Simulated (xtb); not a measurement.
# Energy and gradient calculation of CuH2Cl2O2 (charge −2)

- system: CuH2Cl2O2, charge −2, multiplicity 2
- method: GFN-FF (xtb 6.7.1)

The geometry comes from this level: GFN2-xTB.

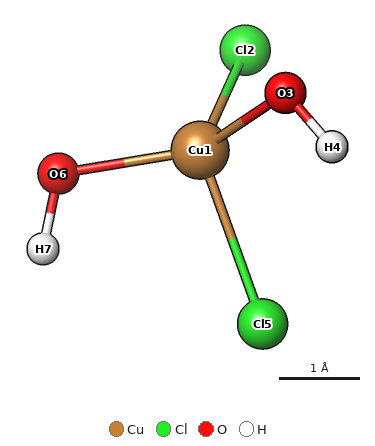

Figure 1. The structure (ball-and-stick view, seen at a tilt; atoms are numbered from 1 in the order of the input). Sticks mark near contacts. Bond lengths as drawn: Cl–Cu 2.23 to 2.31 Å, Cu–O 1.83 Å and H–O 0.96 Å.

Input (input.xyz):
```
7
trans-[CuCl2(OH)2]2-
Cu     0.24958     0.00043    -0.06913
Cl     2.21063     0.29488     0.96102
O      0.07799     1.58672    -0.96244
H     -0.72562     2.04087    -0.68808
Cl    -1.62669     0.09113     1.27918
O      0.30308    -1.79094    -0.42872
H     -0.48898    -2.22310    -0.09182
```

Hardware: 1 thread of Intel Xeon (Granite Rapids), 64 GiB of memory available, shared host.

Run as:
```bash
xtb input.xyz -c -2 -u 1 --gfnff --grad | tee run.log
```

Output:
```
* xtb version 6.7.1
   ID    Z sym.   atoms
    1   29 Cu     1
    2   17 Cl     2, 5
    3    8 O      3, 6
    4    1 H      4, 7

           -------------------------------------------------
          |                Calculation Setup                |
           -------------------------------------------------

          program call               : xtb input.xyz -c -2 -u 1 --gfnff --grad
          coordinate file            : input.xyz
          omp threads                :                     1

          ==================== Thresholds ====================
          CN  :   150.00000
          rep :   500.00000
          disp:  2500.00000
          HB1 :   250.00000
          HB2 :   450.00000

          Pauling EN used:
          Z : 1  EN :  2.20
          Z : 8  EN :  3.44
          Z :17  EN :  3.16
          Z :29  EN :  1.90
          electric field strengths (au): 0.000

           -------------------------------------------------
          |           Force Field Initialization            |
           -------------------------------------------------

          distances ...
          ----------------------------------------
          generating topology and atomic info file ...
          pair mat ...
          computing topology distances matrix with Floyd-Warshall algo ...
          making topology EEQ charges ...
          #fragments for EEQ constrain: 1
          ----------------------------------------
          generating topology and atomic info file ...
          pair mat ...
          computing topology distances matrix with Floyd-Warshall algo ...
          making topology EEQ charges ...
          #fragments for EEQ constrain: 1
          rings ...
          # BATM   14
          # H in HB   2

  atom   neighbors  erfCN metchar sp-hybrid imet pi  qest     coordinates
    1  Cu      4    3.37   0.07         3    2    0   0.303    0.471638    0.000813   -0.130637
    2  Cl      1    0.94   0.00         0    0    0  -0.654    4.177485    0.557242    1.816065
    3  O       2    1.88   0.00         3    0    0  -0.557    0.147380    2.998466   -1.818748
    4  H       1    0.97   0.00         0    0    0   0.060   -1.371223    3.856685   -1.300283
    5  Cl      1    0.90   0.00         0    0    0  -0.654   -3.073999    0.172211    2.417300
    6  O       2    1.88   0.00         3    0    0  -0.557    0.572738   -3.384386   -0.810163
    7  H       1    0.97   0.00         0    0    0   0.060   -0.924038   -4.201050   -0.173515

          #atoms :   7
          #bonds :   6
          #angl  :   8
          #tors  :   6
          #nmol  :   1
          #optfrag :   1
           -------------------------------------------------
          |                   G F N - F F                   |
          |          A general generic force-field          |
          |                  Version 1.0.3                  |
           -------------------------------------------------
          Number of HB bonds (bound hydrogen)     36
          Number of HB bonds (unbound hydrogen)   36
          Number of XB bonds                      0

 E+G (total)                   0 d,  0 h,  0 min,  0.000 sec
 distance/D3 list               ...        0 min,  0.000 sec (  0.859%)
 non bonded repulsion           ...        0 min,  0.000 sec ( 16.372%)
 dCN                            ...        0 min,  0.000 sec (  4.127%)
 EEQ energy and q               ...        0 min,  0.000 sec (  7.155%)
 D3                             ...        0 min,  0.000 sec ( 12.863%)
 EEQ gradient                   ...        0 min,  0.000 sec (  5.812%)
 bonds                          ...        0 min,  0.000 sec (  8.921%)
 bend and torsion               ...        0 min,  0.000 sec ( 11.709%)
 bonded ATM                     ...        0 min,  0.000 sec (  4.906%)
 HB/XB (incl list setup)        ...        0 min,  0.000 sec ( 22.054%)

         :::::::::::::::::::::::::::::::::::::::::::::::::::::
         ::                     SUMMARY                     ::
         :::::::::::::::::::::::::::::::::::::::::::::::::::::
         :: total energy              -2.618930530134 Eh    ::
         :: gradient norm              0.072585178128 Eh/a0 ::
         ::.................................................::
         :: bond energy               -0.475757101751 Eh    ::
         :: angle energy               0.001874782535 Eh    ::
         :: torsion energy             0.000929131494 Eh    ::
         :: repulsion energy           0.036495757297 Eh    ::
         :: electrostat energy        -2.178106816142 Eh    ::
         :: dispersion energy         -0.003932022755 Eh    ::
         :: HB energy                 -0.000007400891 Eh    ::
         :: XB energy                  0.000000000000 Eh    ::
         :: bonded atm energy         -0.000426859921 Eh    ::
         :: external energy            0.000000000000 Eh    ::
         :: add. restraining           0.000000000000 Eh    ::
         :: total charge              -2.000000000000 e     ::
         :::::::::::::::::::::::::::::::::::::::::::::::::::::

           -------------------------------------------------
          |                Property Printout                |
           -------------------------------------------------

molecular dipole:
                 x           y           z       tot (Debye)
 q only:       -1.092      -0.210      -1.012       3.821

           -------------------------------------------------
          | TOTAL ENERGY               -2.618930530134 Eh   |
          | GRADIENT NORM               0.072585178128 Eh/α |
           -------------------------------------------------
########################################################################
[WARNING] Runtime exception occurred
-1- gfnff_setup: Could not read topology file.
########################################################################

------------------------------------------------------------------------
------------------------------------------------------------------------
 total:
 *  cpu-time:     0 d,  0 h,  0 min,  0.002 sec
 * ratio c/w:     0.999 speedup
 SCF:
 *  cpu-time:     0 d,  0 h,  0 min,  0.000 sec
 * ratio c/w:     0.995 speedup
```

Summary:

| quantity | value |
| --- | --- |
| outcome | converged |
| total energy | −2.618931 hartree |
| dispersion energy | −0.003932 hartree |
| largest force | 1.828 eV/Å |
| peak memory | 0.067 GiB |
